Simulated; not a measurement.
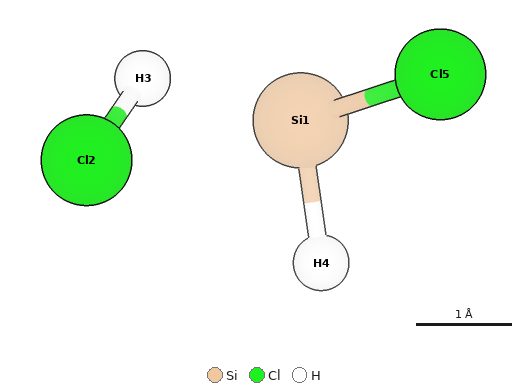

Fig. 1: The structure as given in the input (ball-and-stick view, seen at a tilt; atoms are numbered from 1 in the order of the input).

## Molecular dynamics, with input and output: SiH₂Cl₂ (part 1 of 3)

- system: SiH₂Cl₂
- method: RKS PBE/def2-SVP

It belongs to a series of runs on one base structure; here: dynamics from the highest image of the converged band. Figures and captions count atoms from 1; the log counts them from 0 in places.

Input:
```yaml
crystal:
  periodic: [false, false, false]
  atoms:
    - { symbol: Si, position_ang: [0.188321, -0.006163, -0.577547] }
    - { symbol: Cl, position_ang: [1.278162, 0.065642, 1.862964] }
    - { symbol: H, position_ang: [1.624109, -0.043723, 0.422663] }
    - { symbol: H, position_ang: [-0.782973, 1.111534, -0.217473] }
    - { symbol: Cl, position_ang: [-1.071318, -1.67399, -0.615708] }
basis:
  gaussian: { orbitals: def2-SVP }
hamiltonian:
  xc: pbe
md:
  timestep: 0.5
  n_steps: 200
  ensemble: nve
  temperature: 100.0
  initial_velocities: maxwell_boltzmann
  seed: 2438
```

Machine: 1 thread of Intel Xeon (Granite Rapids), 32 GiB of memory available, shared host.

Command:
```bash
dft run input.yaml --threads 1 --pin off --max-ram 2048MiB --backend cpu --events-out ev --progress --plain --runs-dir out
```

Output:
```
Engine: dft, x86_64-unknown-linux-gnu
Functional definition: PBE
  parameter kappa = 0.804
  parameter beta = 0.06672455060314922
  exchange = pbe_x(kappa = kappa, mu = beta*pi^2/3)
  correlation = pbe_c(beta = beta)
702 factors; their error is unknown
mean field evaluation 1: about -32929.9680 eV, gradient 1.2e1 eV
mean field evaluation 2: about -32929.6701 eV, gradient 1.6e1 eV
mean field evaluation 4: about -32930.4680 eV, gradient 1.4e0 eV
mean field evaluation 8: about -32930.4756 eV, gradient 2.1e-2 eV
mean field evaluation 16: about -32930.4202 eV, gradient 5.7e-5 eV
mean field -32930.42023413 eV, -1210.1706225639 hartree, gradient 5.7e-5 eV, S^2 0.000000; 0 other end points of the search recorded, 0 dependent functions left out
the calculation of the forces begins
reference -32930.42025969 eV, -1210.1706235032 hartree; 25, 25 occupied and 39, 39 virtual orbitals, 702 factors
md step     0: t =     0.00 fs  T =   100.0 K  F+E_penalty+E_count = -32930.42023413 eV  E_kin = 0.038778 eV  conserved = -32930.38145614 eV  (24 SCF iters)
these checks for a lower state are left out or cut short: starts, cluster_reference, orbital_swaps, neighbouring_geometries, increment
702 factors; their error is unknown
mean field -32930.42033922 eV, -1210.1706264256 hartree, gradient 8.9e-6 eV, S^2 0.000000; 0 other end points of the search recorded, 0 dependent functions left out
the calculation of the forces begins
reference -32930.42036477 eV, -1210.1706273647 hartree; 25, 25 occupied and 39, 39 virtual orbitals, 702 factors
md step     1: t =     0.50 fs  T =   100.3 K  F+E_penalty+E_count = -32930.42033922 eV  E_kin = 0.038884 eV  conserved = -32930.38145536 eV  (23 SCF iters)
[... from here on the SCF iterations and repeated set-up lines of each step are left out, up to the last step ...]
md step     2: t =     1.00 fs  T =    99.8 K  F+E_penalty+E_count = -32930.42016697 eV  E_kin = 0.038713 eV  conserved = -32930.38145376 eV  (22 SCF iters)
md step     3: t =     1.50 fs  T =    98.7 K  F+E_penalty+E_count = -32930.41974127 eV  E_kin = 0.038290 eV  conserved = -32930.38145156 eV  (23 SCF iters)
md step     4: t =     2.00 fs  T =    97.1 K  F+E_penalty+E_count = -32930.41909565 eV  E_kin = 0.037647 eV  conserved = -32930.38144901 eV  (21 SCF iters)
md step     5: t =     2.50 fs  T =    95.0 K  F+E_penalty+E_count = -32930.41826944 eV  E_kin = 0.036823 eV  conserved = -32930.38144637 eV  (21 SCF iters)
md step     6: t =     3.00 fs  T =    92.5 K  F+E_penalty+E_count = -32930.41730363 eV  E_kin = 0.035860 eV  conserved = -32930.38144390 eV  (21 SCF iters)
md step     7: t =     3.50 fs  T =    89.7 K  F+E_penalty+E_count = -32930.41623696 eV  E_kin = 0.034795 eV  conserved = -32930.38144178 eV  (22 SCF iters)
md step     8: t =     4.00 fs  T =    86.8 K  F+E_penalty+E_count = -32930.41510285 eV  E_kin = 0.033663 eV  conserved = -32930.38144014 eV  (21 SCF iters)
md step     9: t =     4.50 fs  T =    83.8 K  F+E_penalty+E_count = -32930.41392750 eV  E_kin = 0.032489 eV  conserved = -32930.38143900 eV  (21 SCF iters)
md step    10: t =     5.00 fs  T =    80.7 K  F+E_penalty+E_count = -32930.41272930 eV  E_kin = 0.031291 eV  conserved = -32930.38143827 eV  (21 SCF iters)
md step    11: t =     5.50 fs  T =    77.6 K  F+E_penalty+E_count = -32930.41151983 eV  E_kin = 0.030082 eV  conserved = -32930.38143793 eV  (21 SCF iters)
md step    12: t =     6.00 fs  T =    74.4 K  F+E_penalty+E_count = -32930.41030529 eV  E_kin = 0.028868 eV  conserved = -32930.38143777 eV  (22 SCF iters)
md step    13: t =     6.50 fs  T =    71.3 K  F+E_penalty+E_count = -32930.40908919 eV  E_kin = 0.027652 eV  conserved = -32930.38143762 eV  (22 SCF iters)
md step    14: t =     7.00 fs  T =    68.2 K  F+E_penalty+E_count = -32930.40787479 eV  E_kin = 0.026437 eV  conserved = -32930.38143734 eV  (22 SCF iters)
md step    15: t =     7.50 fs  T =    65.1 K  F+E_penalty+E_count = -32930.40666741 eV  E_kin = 0.025231 eV  conserved = -32930.38143683 eV  (22 SCF iters)
md step    16: t =     8.00 fs  T =    62.0 K  F+E_penalty+E_count = -32930.40547598 eV  E_kin = 0.024040 eV  conserved = -32930.38143603 eV  (21 SCF iters)
md step    17: t =     8.50 fs  T =    59.0 K  F+E_penalty+E_count = -32930.40431385 eV  E_kin = 0.022879 eV  conserved = -32930.38143495 eV  (21 SCF iters)
md step    18: t =     9.00 fs  T =    56.1 K  F+E_penalty+E_count = -32930.40319862 eV  E_kin = 0.021765 eV  conserved = -32930.38143366 eV  (21 SCF iters)
md step    19: t =     9.50 fs  T =    53.4 K  F+E_penalty+E_count = -32930.40215126 eV  E_kin = 0.020719 eV  conserved = -32930.38143224 eV  (21 SCF iters)
md step    20: t =    10.00 fs  T =    51.0 K  F+E_penalty+E_count = -32930.40119456 eV  E_kin = 0.019764 eV  conserved = -32930.38143080 eV  (21 SCF iters)
md step    21: t =    10.50 fs  T =    48.8 K  F+E_penalty+E_count = -32930.40035140 eV  E_kin = 0.018922 eV  conserved = -32930.38142945 eV  (22 SCF iters)
md step    22: t =    11.00 fs  T =    47.0 K  F+E_penalty+E_count = -32930.39964293 eV  E_kin = 0.018215 eV  conserved = -32930.38142830 eV  (25 SCF iters)
md step    23: t =    11.50 fs  T =    45.5 K  F+E_penalty+E_count = -32930.39908710 eV  E_kin = 0.017660 eV  conserved = -32930.38142741 eV  (22 SCF iters)
md step    24: t =    12.00 fs  T =    44.5 K  F+E_penalty+E_count = -32930.39869747 eV  E_kin = 0.017271 eV  conserved = -32930.38142665 eV  (21 SCF iters)
md step    25: t =    12.50 fs  T =    44.0 K  F+E_penalty+E_count = -32930.39848347 eV  E_kin = 0.017057 eV  conserved = -32930.38142629 eV  (22 SCF iters)
md step    26: t =    13.00 fs  T =    43.9 K  F+E_penalty+E_count = -32930.39844982 eV  E_kin = 0.017024 eV  conserved = -32930.38142615 eV  (21 SCF iters)
md step    27: t =    13.50 fs  T =    44.3 K  F+E_penalty+E_count = -32930.39859807 eV  E_kin = 0.017172 eV  conserved = -32930.38142611 eV  (21 SCF iters)
md step    28: t =    14.00 fs  T =    45.1 K  F+E_penalty+E_count = -32930.39892789 eV  E_kin = 0.017502 eV  conserved = -32930.38142609 eV  (21 SCF iters)
md step    29: t =    14.50 fs  T =    46.5 K  F+E_penalty+E_count = -32930.39943899 eV  E_kin = 0.018013 eV  conserved = -32930.38142619 eV  (21 SCF iters)
md step    30: t =    15.00 fs  T =    48.2 K  F+E_penalty+E_count = -32930.40013181 eV  E_kin = 0.018706 eV  conserved = -32930.38142591 eV  (21 SCF iters)
md step    31: t =    15.50 fs  T =    50.5 K  F+E_penalty+E_count = -32930.40101016 eV  E_kin = 0.019585 eV  conserved = -32930.38142541 eV  (22 SCF iters)
md step    32: t =    16.00 fs  T =    53.3 K  F+E_penalty+E_count = -32930.40208095 eV  E_kin = 0.020656 eV  conserved = -32930.38142471 eV  (29 SCF iters)
md step    33: t =    16.50 fs  T =    56.6 K  F+E_penalty+E_count = -32930.40335422 eV  E_kin = 0.021930 eV  conserved = -32930.38142389 eV  (29 SCF iters)
md step    34: t =    17.00 fs  T =    60.4 K  F+E_penalty+E_count = -32930.40484199 eV  E_kin = 0.023419 eV  conserved = -32930.38142307 eV  (29 SCF iters)
md step    35: t =    17.50 fs  T =    64.8 K  F+E_penalty+E_count = -32930.40655632 eV  E_kin = 0.025134 eV  conserved = -32930.38142241 eV  (29 SCF iters)
md step    36: t =    18.00 fs  T =    69.8 K  F+E_penalty+E_count = -32930.40850685 eV  E_kin = 0.027085 eV  conserved = -32930.38142209 eV  (30 SCF iters)
md step    37: t =    18.50 fs  T =    75.5 K  F+E_penalty+E_count = -32930.41069810 eV  E_kin = 0.029276 eV  conserved = -32930.38142226 eV  (30 SCF iters)
md step    38: t =    19.00 fs  T =    81.8 K  F+E_penalty+E_count = -32930.41312723 eV  E_kin = 0.031704 eV  conserved = -32930.38142300 eV  (29 SCF iters)
md step    39: t =    19.50 fs  T =    88.6 K  F+E_penalty+E_count = -32930.41578268 eV  E_kin = 0.034358 eV  conserved = -32930.38142435 eV  (29 SCF iters)
md step    40: t =    20.00 fs  T =    96.0 K  F+E_penalty+E_count = -32930.41864412 eV  E_kin = 0.037218 eV  conserved = -32930.38142621 eV  (29 SCF iters)
md step    41: t =    20.50 fs  T =   103.8 K  F+E_penalty+E_count = -32930.42168399 eV  E_kin = 0.040256 eV  conserved = -32930.38142837 eV  (29 SCF iters)
md step    42: t =    21.00 fs  T =   112.0 K  F+E_penalty+E_count = -32930.42487067 eV  E_kin = 0.043440 eV  conserved = -32930.38143057 eV  (27 SCF iters)
md step    43: t =    21.50 fs  T =   120.5 K  F+E_penalty+E_count = -32930.42817308 eV  E_kin = 0.046741 eV  conserved = -32930.38143245 eV  (28 SCF iters)
md step    44: t =    22.00 fs  T =   129.3 K  F+E_penalty+E_count = -32930.43156622 eV  E_kin = 0.050133 eV  conserved = -32930.38143363 eV  (29 SCF iters)
md step    45: t =    22.50 fs  T =   138.2 K  F+E_penalty+E_count = -32930.43503725 eV  E_kin = 0.053604 eV  conserved = -32930.38143373 eV  (29 SCF iters)
md step    46: t =    23.00 fs  T =   147.4 K  F+E_penalty+E_count = -32930.43859118 eV  E_kin = 0.057159 eV  conserved = -32930.38143234 eV  (29 SCF iters)
md step    47: t =    23.50 fs  T =   156.9 K  F+E_penalty+E_count = -32930.44225648 eV  E_kin = 0.060827 eV  conserved = -32930.38142942 eV  (29 SCF iters)
md step    48: t =    24.00 fs  T =   166.8 K  F+E_penalty+E_count = -32930.44608834 eV  E_kin = 0.064664 eV  conserved = -32930.38142458 eV  (29 SCF iters)
md step    49: t =    24.50 fs  T =   177.3 K  F+E_penalty+E_count = -32930.45017166 eV  E_kin = 0.068754 eV  conserved = -32930.38141764 eV  (29 SCF iters)
md step    50: t =    25.00 fs  T =   188.8 K  F+E_penalty+E_count = -32930.45462223 eV  E_kin = 0.073213 eV  conserved = -32930.38140898 eV  (30 SCF iters)
md step    51: t =    25.50 fs  T =   201.6 K  F+E_penalty+E_count = -32930.45958485 eV  E_kin = 0.078186 eV  conserved = -32930.38139855 eV  (29 SCF iters)
md step    52: t =    26.00 fs  T =   216.2 K  F+E_penalty+E_count = -32930.46523164 eV  E_kin = 0.083845 eV  conserved = -32930.38138660 eV  (29 SCF iters)
md step    53: t =    26.50 fs  T =   233.1 K  F+E_penalty+E_count = -32930.47175782 eV  E_kin = 0.090384 eV  conserved = -32930.38137342 eV  (29 SCF iters)
md step    54: t =    27.00 fs  T =   252.8 K  F+E_penalty+E_count = -32930.47937664 eV  E_kin = 0.098017 eV  conserved = -32930.38135943 eV  (29 SCF iters)
md step    55: t =    27.50 fs  T =   275.8 K  F+E_penalty+E_count = -32930.48831332 eV  E_kin = 0.106968 eV  conserved = -32930.38134485 eV  (30 SCF iters)
md step    56: t =    28.00 fs  T =   302.9 K  F+E_penalty+E_count = -32930.49879971 eV  E_kin = 0.117469 eV  conserved = -32930.38133029 eV  (29 SCF iters)
md step    57: t =    28.50 fs  T =   334.6 K  F+E_penalty+E_count = -32930.51106837 eV  E_kin = 0.129752 eV  conserved = -32930.38131593 eV  (28 SCF iters)
md step    58: t =    29.00 fs  T =   371.5 K  F+E_penalty+E_count = -32930.52534948 eV  E_kin = 0.144047 eV  conserved = -32930.38130218 eV  (28 SCF iters)
md step    59: t =    29.50 fs  T =   414.1 K  F+E_penalty+E_count = -32930.54186855 eV  E_kin = 0.160580 eV  conserved = -32930.38128862 eV  (28 SCF iters)
md step    60: t =    30.00 fs  T =   463.1 K  F+E_penalty+E_count = -32930.56084850 eV  E_kin = 0.179574 eV  conserved = -32930.38127476 eV  (27 SCF iters)
md step    61: t =    30.50 fs  T =   519.0 K  F+E_penalty+E_count = -32930.58251561 eV  E_kin = 0.201254 eV  conserved = -32930.38126141 eV  (26 SCF iters)
md step    62: t =    31.00 fs  T =   582.4 K  F+E_penalty+E_count = -32930.60710323 eV  E_kin = 0.225856 eV  conserved = -32930.38124764 eV  (28 SCF iters)
md step    63: t =    31.50 fs  T =   654.1 K  F+E_penalty+E_count = -32930.63486253 eV  E_kin = 0.253629 eV  conserved = -32930.38123308 eV  (27 SCF iters)
md step    64: t =    32.00 fs  T =   734.6 K  F+E_penalty+E_count = -32930.66607005 eV  E_kin = 0.284852 eV  conserved = -32930.38121756 eV  (28 SCF iters)
md step    65: t =    32.50 fs  T =   824.8 K  F+E_penalty+E_count = -32930.70103303 eV  E_kin = 0.319832 eV  conserved = -32930.38120129 eV  (27 SCF iters)
md step    66: t =    33.00 fs  T =   925.5 K  F+E_penalty+E_count = -32930.74008948 eV  E_kin = 0.358905 eV  conserved = -32930.38118483 eV  (27 SCF iters)
md step    67: t =    33.50 fs  T =  1037.8 K  F+E_penalty+E_count = -32930.78360166 eV  E_kin = 0.402432 eV  conserved = -32930.38116932 eV  (27 SCF iters)
md step    68: t =    34.00 fs  T =  1162.5 K  F+E_penalty+E_count = -32930.83194180 eV  E_kin = 0.450785 eV  conserved = -32930.38115642 eV  (27 SCF iters)
md step    69: t =    34.50 fs  T =  1300.5 K  F+E_penalty+E_count = -32930.88546826 eV  E_kin = 0.504319 eV  conserved = -32930.38114878 eV  (27 SCF iters)
md step    70: t =    35.00 fs  T =  1452.7 K  F+E_penalty+E_count = -32930.94448948 eV  E_kin = 0.563340 eV  conserved = -32930.38114955 eV  (27 SCF iters)
md step    71: t =    35.50 fs  T =  1619.6 K  F+E_penalty+E_count = -32931.00921877 eV  E_kin = 0.628056 eV  conserved = -32930.38116229 eV  (27 SCF iters)
md step    72: t =    36.00 fs  T =  1801.4 K  F+E_penalty+E_count = -32931.07972350 eV  E_kin = 0.698533 eV  conserved = -32930.38119066 eV  (27 SCF iters)
md step    73: t =    36.50 fs  T =  1997.6 K  F+E_penalty+E_count = -32931.15587242 eV  E_kin = 0.774634 eV  conserved = -32930.38123832 eV  (26 SCF iters)
md step    74: t =    37.00 fs  T =  2207.4 K  F+E_penalty+E_count = -32931.23728267 eV  E_kin = 0.855974 eV  conserved = -32930.38130861 eV  (26 SCF iters)
md step    75: t =    37.50 fs  T =  2428.9 K  F+E_penalty+E_count = -32931.32327374 eV  E_kin = 0.941871 eV  conserved = -32930.38140310 eV  (26 SCF iters)
md step    76: t =    38.00 fs  T =  2659.6 K  F+E_penalty+E_count = -32931.41284274 eV  E_kin = 1.031321 eV  conserved = -32930.38152126 eV  (26 SCF iters)
md step    77: t =    38.50 fs  T =  2896.0 K  F+E_penalty+E_count = -32931.50466768 eV  E_kin = 1.123007 eV  conserved = -32930.38166048 eV  (26 SCF iters)
md step    78: t =    39.00 fs  T =  3134.1 K  F+E_penalty+E_count = -32931.59713960 eV  E_kin = 1.215323 eV  conserved = -32930.38181651 eV  (26 SCF iters)
md step    79: t =    39.50 fs  T =  3369.0 K  F+E_penalty+E_count = -32931.68842511 eV  E_kin = 1.306443 eV  conserved = -32930.38198256 eV  (26 SCF iters)
md step    80: t =    40.00 fs  T =  3595.9 K  F+E_penalty+E_count = -32931.77655844 eV  E_kin = 1.394408 eV  conserved = -32930.38215081 eV  (26 SCF iters)
md step    81: t =    40.50 fs  T =  3809.5 K  F+E_penalty+E_count = -32931.85954801 eV  E_kin = 1.477235 eV  conserved = -32930.38231272 eV  (25 SCF iters)
md step    82: t =    41.00 fs  T =  4004.9 K  F+E_penalty+E_count = -32931.93549408 eV  E_kin = 1.553034 eV  conserved = -32930.38245994 eV  (26 SCF iters)
md step    83: t =    41.50 fs  T =  4177.9 K  F+E_penalty+E_count = -32932.00270278 eV  E_kin = 1.620117 eV  conserved = -32930.38258590 eV  (26 SCF iters)
md step    84: t =    42.00 fs  T =  4324.9 K  F+E_penalty+E_count = -32932.05978029 eV  E_kin = 1.677096 eV  conserved = -32930.38268477 eV  (26 SCF iters)
md step    85: t =    42.50 fs  T =  4443.1 K  F+E_penalty+E_count = -32932.10570950 eV  E_kin = 1.722957 eV  conserved = -32930.38275242 eV  (26 SCF iters)
md step    86: t =    43.00 fs  T =  4531.2 K  F+E_penalty+E_count = -32932.13989494 eV  E_kin = 1.757107 eV  conserved = -32930.38278836 eV  (26 SCF iters)
md step    87: t =    43.50 fs  T =  4588.6 K  F+E_penalty+E_count = -32932.16216739 eV  E_kin = 1.779374 eV  conserved = -32930.38279347 eV  (26 SCF iters)
md step    88: t =    44.00 fs  T =  4616.0 K  F+E_penalty+E_count = -32932.17276299 eV  E_kin = 1.789991 eV  conserved = -32930.38277163 eV  (27 SCF iters)
md step    89: t =    44.50 fs  T =  4614.8 K  F+E_penalty+E_count = -32932.17227056 eV  E_kin = 1.789543 eV  conserved = -32930.38272733 eV  (27 SCF iters)
md step    90: t =    45.00 fs  T =  4587.4 K  F+E_penalty+E_count = -32932.16156333 eV  E_kin = 1.778898 eV  conserved = -32930.38266564 eV  (27 SCF iters)
```

The PBE/def2-SVP dynamics run behind this (5 atoms in its input) took 2.2 min of wall time on one thread of Intel Xeon 6975P-C (Granite Rapids). The machine was shared, and the program was a development build.
